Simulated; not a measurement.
**Geometry relaxation of Zr₂SiN (part 1 of 3)**

The run: geometry relaxation of Zr₂SiN (slab, 4 atoms in the cell). Method and program: DFT PBE+D3(BJ), scalar-relativistic, plane waves, PAW, PAW set soft_1, spin-polarised.

The input holds or restrains some coordinates. Forces given for the steps count only the free coordinates. Figures and captions count atoms from 1; the log counts them from 0 in places.

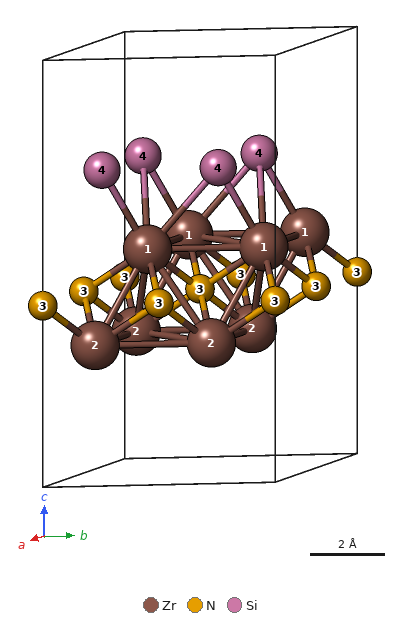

The structure as given in the input (ball-and-stick view of the 2 × 2 repeat of the cell, with the vacuum cut short, seen slightly off an axis; atoms are numbered from 1 in the order of the input). An atom can appear more than once, as a periodic image.

Results in brief:

```csv
quantity,value
outcome,converged under the restraints of the input
electrons treated,33
free energy,−9390.4164 eV
"work function, top face",5.46 eV
"work function, bottom face",4.23 eV
Fermi energy,2.613 eV
gap on the k-point mesh,none (metallic)
net moment of the cell,−0.86 μB
integrated absolute moment,0.90 μB
final volume,161.33 Å³
work function (upper face),5.46 eV
"largest force (length of the vector) at the end, held atoms and coordinates included",0.575 eV/Å
hardware,"1 thread of Intel Xeon @ 2.50GHz (Skylake/Cascade Lake), 32 GiB of memory available, shared host"
wall time,2.7 min
peak memory,0.58 GiB
```

Remarks:

The program warns: the density in the vacuum is higher than it should be, so vacuum levels may be off.

The input:
```yaml
crystal:
  lattice:
    - [3.217403247, 0.0, 0.0]
    - [-1.6087016235, 2.7863529461, 0.0]
    - [0.0, 0.0, 17.9955029691]
  atoms:
    - { symbol: Zr, position: [0.3333333333, 0.6666666667, 0.3609514544] }
    - { symbol: Zr, position: [0.6666666667, 0.3333333333, 0.222277755] }
    - { symbol: "N", position: [0.0, 0.0, 0.2916146047] }
    - { symbol: Si, position: [0.5, 1.3333333333, 0.4867633911], spin: 2.0 }
basis:
  ecutwfc: 420
kpoints:
  mp_grid: { grid: [9, 9, 1] }
hamiltonian:
  xc: pbe
  pseudopotentials: { kind: paw, paw: { folder: soft_1 } }
  dispersion: d3bj
scf:
  occupations: { method: gaussian, width: 0.1 }
output:
  forces: true
  eigenvalues: true
  populations: true
magnetization:
  spin_polarized: true
relax:
  adjacent_minimum: "off"
  f_tol: 0.025
  max_steps: 16
  constraints: [{ sites: [0, 1, 2] }, { sites: [3], fix: xy }]
efield:
  axis: 3
  dipole_correction: true
  ramp_width: 0.04
```

Run as:
```bash
dft run input.yaml --threads 1 --pin off --max-ram 3072MiB --backend cpu --events-out ev --progress --plain --runs-dir out
```

What the program printed:
```
Engine: dft, x86_64-unknown-linux-gnu
Pseudopotentials: kind: paw
Pseudopotential: Zr, paw, valence charge 12, recommended cutoff 420 eV (normal), [file]
Pseudopotential: N, paw, valence charge 5, recommended cutoff 420 eV (normal), [file]
Pseudopotential: Si, paw, valence charge 4, recommended cutoff 420 eV (normal), [file]
Functional definition: PBE
  parameter kappa = 0.804
  parameter beta = 0.06672455060314922
  exchange = pbe_x(kappa = kappa, mu = beta*pi^2/3)
  correlation = pbe_c(beta = beta)
Crystal: 4 atoms, lattice volume = 161.326 Å³
Basis set: ecut = 420 eV, 3217 PW (Γ), exchange–correlation on 48×48×250 points (8 copies of the dense FFT grid, shifted against one another)
Bands: 22, of which v1, the nominal top of the filled ones, is band 17 counted from 1 (16 counted from 0)
Symmetry: 1 space group operations
k-points: 41 of 81 (time reversal used)
Non-local potential: Zr, projectors of the file, l = 0: 3, l = 1: 2, l = 2: 2, l = 3: 1
Non-local potential: N, projectors of the file, l = 0: 2, l = 1: 2, l = 2: 1
Non-local potential: Si, projectors of the file, l = 0: 2, l = 1: 2, l = 2: 1
PAW form: soft (Blöchl's): semilocal exchange-correlation on the pseudo side does not see the compensation charge
PAW one-centre angular grid: Zr, 590 points (default); XC on 64 Gauss nodes
PAW one-centre angular grid: N, 110 points (default); XC on 64 Gauss nodes
PAW one-centre angular grid: Si, 110 points (default); XC on 64 Gauss nodes
Initial density: superposition of atomic densities (neutral atoms: chi_scale 0, normalization atom)
Starting moments: Σ|m| = 2 μB on 1 of 4 sites
Initial wavefunctions: pseudopotential atomic-orbital guess
Functional: x = pbe(κ = 0.804, μ = 0.2195149727645171), c = pbe(β = 0.06672455060314922)
SCF iter   1: F=—  HF=-9393.812544 eV  |F-HF|=—  |Δ(HF+E_count)|=         —  Δρ=3.69e-2 (↑3.69e-2 ↓3.43e-2)  dr2=2.87e1  dr2_m=1.31e-1  M=0.795 μB ∫|m|=0.882 μB  β_m=0.50  ethr=3.10e-3  p=-0.000 e·Å  D=-1.30e-6 V/Å  ΔV_dip=0.00 eV  dr2_dipole=5.35e-2  V_vac-E_F(+/−)=7.09/7.09 eV  ⟨swp⟩=7.9  Hψ=10297  notcnv=0
Mixer restart at iter 1: flushing history
efield: sawtooth ramp at fractional position 0.8345 (placed from the atoms, in the widest stretch of the axis that holds none; the zero of the levels goes with the place), width 0.0400; the density the first Hamiltonian is built on has a dipole p = -0.000 e·Å; the dipole correction subtracts the counter field D = -1.30e-6 V/Å, which shifts the + side's vacuum level by +0.00 eV against the − side's; the planar-averaged density in the ramp window peaks in size at 1.7e-6 e/Å³
preconditioner: auto → LDOS  [metal: Δε(μ)=0.006 eV  Ē_g=6.606 eV  σ=0.100 eV  W_gap=0.03  n_scr=10 (ndim 8)  ℏωp=11.3 eV  f_vac=0.489  D(μ)=4.19/eV (n_scr^D=12)]
spin=Collinear: LDOS preconditioning applied to the charge; magnetization (m = ρ↑ − ρ↓) channel mixes plain (no charge-response kernel on spin).
SCF iter   2: F=—  HF=-9392.030414 eV  |F-HF|=—  |Δ(HF+E_count)|=    1.78e0  Δρ=2.50e-2 (↑2.50e-2 ↓2.31e-2)  dr2=1.43e1  dr2_m=5.02e-2  M=0.648 μB ∫|m|=0.780 μB  β_m=0.62  ethr=3.10e-3  p=-0.007 e·Å  D=-7.46e-3 V/Å  ΔV_dip=0.13 eV  dr2_dipole=2.68e-2  V_vac-E_F(+/−)=6.47/6.33 eV  ⟨swp⟩=2.5  Hψ=3498  notcnv=0  defer=51
density mixer auto → msr1: a metal under ldos (density of states about μ 1.73 of a free-electron gas's, 10 screened modes)
SCF iter   3: F=—  HF=-9390.341111 eV  |F-HF|=—  |Δ(HF+E_count)|=    1.69e0  Δρ=4.12e-3 (↑3.62e-3 ↓4.12e-3)  dr2=1.83e-1  dr2_m=3.15e-3  M=0.211 μB ∫|m|=0.429 μB  β_m=0.70  ethr=3.10e-3  p=-0.037 e·Å  D=-4.18e-2 V/Å  ΔV_dip=0.75 eV  dr2_dipole=7.04e-2  V_vac-E_F(+/−)=5.29/4.53 eV  ⟨swp⟩=4.5  Hψ=5169  notcnv=0  defer=40
SCF iter   4: F=—  HF=-9390.375260 eV  |F-HF|=—  |Δ(HF+E_count)|=         —  Δρ=2.00e-3 (↑1.73e-3 ↓2.00e-3)  dr2=4.62e-2  dr2_m=2.26e-3  M=0.092 μB ∫|m|=0.369 μB  β_m=0.70  ethr=5.55e-4  p=-0.041 e·Å  D=-4.56e-2 V/Å  ΔV_dip=0.82 eV  dr2_dipole=2.77e-2  V_vac-E_F(+/−)=5.32/4.50 eV  ⟨swp⟩=2.1  Hψ=2780  notcnv=0  defer=56
SCF iter   5: F=—  HF=-9390.381036 eV  |F-HF|=—  |Δ(HF+E_count)|=   5.78e-3  Δρ=1.12e-3 (↑1.05e-3 ↓1.12e-3)  dr2=1.43e-2  dr2_m=1.14e-3  M=0.018 μB ∫|m|=0.358 μB  β_m=0.85  ethr=1.40e-4  p=-0.045 e·Å  D=-5.00e-2 V/Å  ΔV_dip=0.90 eV  dr2_dipole=1.01e-2  V_vac-E_F(+/−)=5.35/4.45 eV  ⟨swp⟩=1.7  Hψ=1967  notcnv=0  defer=56
SCF iter   6: F=—  HF=-9390.387633 eV  |F-HF|=—  |Δ(HF+E_count)|=   6.60e-3  Δρ=7.54e-4 (↑7.25e-4 ↓7.54e-4)  dr2=6.24e-4  dr2_m=7.82e-4  M=-0.160 μB ∫|m|=0.368 μB  β_m=0.92  ethr=4.33e-5  p=-0.051 e·Å  D=-5.71e-2 V/Å  ΔV_dip=1.03 eV  dr2_dipole=4.91e-4  V_vac-E_F(+/−)=5.43/4.40 eV  ⟨swp⟩=2.0  Hψ=2446  notcnv=0  defer=56
SCF iter   7: F=—  HF=-9390.395470 eV  |F-HF|=—  |Δ(HF+E_count)|=   7.84e-3  Δρ=8.71e-4 (↑7.74e-4 ↓8.71e-4)  dr2=1.27e-3  dr2_m=9.58e-4  M=-0.412 μB ∫|m|=0.453 μB  β_m=0.92  ethr=1.89e-6  p=-0.055 e·Å  D=-6.17e-2 V/Å  ΔV_dip=1.11 eV  dr2_dipole=6.02e-4  V_vac-E_F(+/−)=5.47/4.36 eV  ⟨swp⟩=3.4  Hψ=3888  notcnv=0  defer=56
SCF iter   8: F=—  HF=-9390.402512 eV  |F-HF|=—  |Δ(HF+E_count)|=   7.04e-3  Δρ=8.45e-4 (↑5.82e-4 ↓8.45e-4)  dr2=4.31e-3  dr2_m=6.89e-4  M=-0.585 μB ∫|m|=0.605 μB  β_m=0.78  ethr=1.89e-6  p=-0.055 e·Å  D=-6.21e-2 V/Å  ΔV_dip=1.12 eV  dr2_dipole=1.93e-3  V_vac-E_F(+/−)=5.47/4.36 eV  ⟨swp⟩=3.0  Hψ=3402  notcnv=0  defer=56  recentre
SCF iter   9: F=—  HF=-9390.403582 eV  |F-HF|=—  |Δ(HF+E_count)|=   1.07e-3  Δρ=6.86e-4 (↑6.20e-4 ↓6.86e-4)  dr2=3.70e-4  dr2_m=6.03e-4  M=-0.590 μB ∫|m|=0.619 μB  β_m=0.51  ethr=1.89e-6  p=-0.054 e·Å  D=-6.04e-2 V/Å  ΔV_dip=1.09 eV  dr2_dipole=9.73e-6  V_vac-E_F(+/−)=5.45/4.37 eV  ⟨swp⟩=2.5  Hψ=3286  notcnv=0  defer=54
SCF iter  10: F=—  HF=-9390.410521 eV  |F-HF|=—  |Δ(HF+E_count)|=   6.94e-3  Δρ=4.66e-4 (↑4.66e-4 ↓3.33e-4)  dr2=1.85e-3  dr2_m=1.97e-4  M=-0.785 μB ∫|m|=0.821 μB  β_m=0.26  ethr=1.12e-6  p=-0.055 e·Å  D=-6.17e-2 V/Å  ΔV_dip=1.11 eV  dr2_dipole=1.22e-3  V_vac-E_F(+/−)=5.45/4.34 eV  ⟨swp⟩=3.6  Hψ=3892  notcnv=0  defer=55  recentre
SCF iter  11: F=—  HF=-9390.409838 eV  |F-HF|=—  |Δ(HF+E_count)|=   6.82e-4  Δρ=4.51e-4 (↑3.89e-4 ↓4.51e-4)  dr2=2.56e-4  dr2_m=2.32e-4  M=-0.768 μB ∫|m|=0.802 μB  β_m=1.00  ethr=1.12e-6  p=-0.056 e·Å  D=-6.25e-2 V/Å  ΔV_dip=1.12 eV  dr2_dipole=3.57e-6  V_vac-E_F(+/−)=5.46/4.33 eV  ⟨swp⟩=2.0  Hψ=2368  notcnv=0  defer=53
SCF iter  12: F=—  HF=-9390.411174 eV  |F-HF|=—  |Δ(HF+E_count)|=         —  Δρ=1.19e-3 (↑6.39e-4 ↓1.19e-3)  dr2=4.95e-2  dr2_m=7.59e-4  M=-0.921 μB ∫|m|=0.981 μB  β_m=1.00  ethr=7.77e-7  p=-0.059 e·Å  D=-6.58e-2 V/Å  ΔV_dip=1.18 eV  dr2_dipole=2.95e-2  V_vac-E_F(+/−)=5.41/4.22 eV  ⟨swp⟩=4.3  Hψ=4390  notcnv=0  defer=55
SCF iter  13: F=—  HF=-9390.408839 eV  |F-HF|=—  |Δ(HF+E_count)|=   2.33e-3  Δρ=9.01e-4 (↑5.27e-4 ↓9.01e-4)  dr2=1.75e-2  dr2_m=4.13e-4  M=-0.780 μB ∫|m|=0.805 μB  β_m=0.77  ethr=7.77e-7  p=-0.061 e·Å  D=-6.85e-2 V/Å  ΔV_dip=1.23 eV  dr2_dipole=1.11e-2  V_vac-E_F(+/−)=5.50/4.27 eV  ⟨swp⟩=4.7  Hψ=4967  notcnv=0  defer=58
SCF iter  14: F=—  HF=-9390.410777 eV  |F-HF|=—  |Δ(HF+E_count)|=   1.94e-3  Δρ=6.16e-4 (↑3.44e-4 ↓6.16e-4)  dr2=6.44e-3  dr2_m=2.52e-4  M=-0.808 μB ∫|m|=0.840 μB  β_m=0.33  ethr=7.77e-7  p=-0.060 e·Å  D=-6.76e-2 V/Å  ΔV_dip=1.22 eV  dr2_dipole=4.00e-3  V_vac-E_F(+/−)=5.48/4.26 eV  ⟨swp⟩=2.9  Hψ=3506  notcnv=0  defer=57
SCF iter  15: F=—  HF=-9390.411929 eV  |F-HF|=—  |Δ(HF+E_count)|=   1.15e-3  Δρ=2.97e-4 (↑2.75e-4 ↓2.97e-4)  dr2=5.02e-5  dr2_m=1.15e-4  M=-0.829 μB ∫|m|=0.870 μB  β_m=0.31  ethr=7.77e-7  p=-0.060 e·Å  D=-6.69e-2 V/Å  ΔV_dip=1.20 eV  dr2_dipole=6.82e-6  V_vac-E_F(+/−)=5.46/4.25 eV  ⟨swp⟩=3.0  Hψ=3245  notcnv=0  defer=55
SCF iter  16: F=—  HF=-9390.412408 eV  |F-HF|=—  |Δ(HF+E_count)|=   4.79e-4  Δρ=2.51e-4 (↑1.52e-4 ↓2.51e-4)  dr2=3.43e-3  dr2_m=2.41e-5  M=-0.881 μB ∫|m|=0.926 μB  β_m=0.24  ethr=1.52e-7  p=-0.060 e·Å  D=-6.76e-2 V/Å  ΔV_dip=1.22 eV  dr2_dipole=1.99e-3  V_vac-E_F(+/−)=5.44/4.23 eV  ⟨swp⟩=3.7  Hψ=3984  notcnv=0  defer=55  recentre
SCF iter  17: F=—  HF=-9390.412390 eV  |F-HF|=—  |Δ(HF+E_count)|=   1.78e-5  Δρ=1.59e-4 (↑9.70e-5 ↓1.59e-4)  dr2=1.31e-3  dr2_m=9.48e-6  M=-0.877 μB ∫|m|=0.920 μB  β_m=0.46  ethr=1.52e-7  p=-0.061 e·Å  D=-6.79e-2 V/Å  ΔV_dip=1.22 eV  dr2_dipole=7.44e-4  V_vac-E_F(+/−)=5.45/4.23 eV  ⟨swp⟩=2.3  Hψ=2454  notcnv=0  defer=54
SCF iter  18: F=—  HF=-9390.412377 eV  |F-HF|=—  |Δ(HF+E_count)|=   1.28e-5  Δρ=8.12e-5 (↑5.44e-5 ↓8.12e-5)  dr2=1.74e-4  dr2_m=3.96e-6  M=-0.875 μB ∫|m|=0.917 μB  β_m=0.67  ethr=1.52e-7  p=-0.061 e·Å  D=-6.84e-2 V/Å  ΔV_dip=1.23 eV  dr2_dipole=9.94e-5  V_vac-E_F(+/−)=5.45/4.22 eV  ⟨swp⟩=2.0  Hψ=2394  notcnv=0  defer=54
SCF iter  19: F=—  HF=-9390.412392 eV  |F-HF|=—  |Δ(HF+E_count)|=   1.49e-5  Δρ=2.10e-5 (↑1.53e-5 ↓2.10e-5)  dr2=1.98e-5  dr2_m=1.82e-7  M=-0.870 μB ∫|m|=0.911 μB  β_m=0.74  ethr=1.52e-7  p=-0.061 e·Å  D=-6.84e-2 V/Å  ΔV_dip=1.23 eV  dr2_dipole=1.19e-5  V_vac-E_F(+/−)=5.46/4.23 eV  ⟨swp⟩=2.1  Hψ=2158  notcnv=0  defer=54
SCF iter  20: F=-9390.412392 eV  HF=-9390.412393 eV  |F-HF|=1.28e-6  |Δ(HF+E_count)|=   8.76e-7  Δρ=5.47e-6 (↑5.47e-6 ↓4.33e-6)  dr2=1.01e-6  dr2_m=1.75e-8  M=-0.869 μB ∫|m|=0.910 μB  ethr=4.73e-8  p=-0.061 e·Å  D=-6.84e-2 V/Å  ΔV_dip=1.23 eV  dr2_dipole=4.43e-7  V_vac-E_F(+/−)=5.46/4.23 eV  ⟨swp⟩=10.5  Hψ=9810  notcnv=0
WARN: efield: at this solve's end the planar-averaged density reaches 1.31e-5 e/Å³ inside the ramp window [0.7790, 0.9301] (bound 1e-5 e/Å³); the window's nearer edge stands 5.26 Å from this solve's nearest atom along the axis. Its work functions, free energy, forces, stress, dipole, levels and responses can be off, and this figure does not tell by how much. A short vacuum, a low `basis.ecutwfc` or `basis.ecutrho_ratio` and negative occupations (`scf.occupations.method`) can put density there. See the manual's quickstart, § The vacuum guard
SCF 1 converged in 20 iterations: F = -9390.412392 eV  dr2 = 1.01e-6
  greatest PAW one-centre occupation: 0.997 electrons in one spin orbital (limit 2), on the Zr atom at site 1 (counted from 0), in its partial waves of l = 0
relax step   1: F+E_penalty+E_count = -9390.41239175 eV  Δ(F+E_penalty+E_count) = +0.000e0 eV  max|allowed force component| = 2.197e-1 eV/Å  Δτ_max = 0.0000 Å  (20 SCF iters, dr2 threshold 1.56e-5 eV, accepted)
Initial density: handed on by an earlier stage of this run
Starting moments: Σ|m| = 2 μB on 1 of 4 sites; this step starts from the density that it was given
Initial wavefunctions: those handed on with the density
iter 1 solved again at ethr=5.35e-5 eV; its pass at ethr=3.10e-3 eV (dr2=1.77e-2 eV) is discarded
```
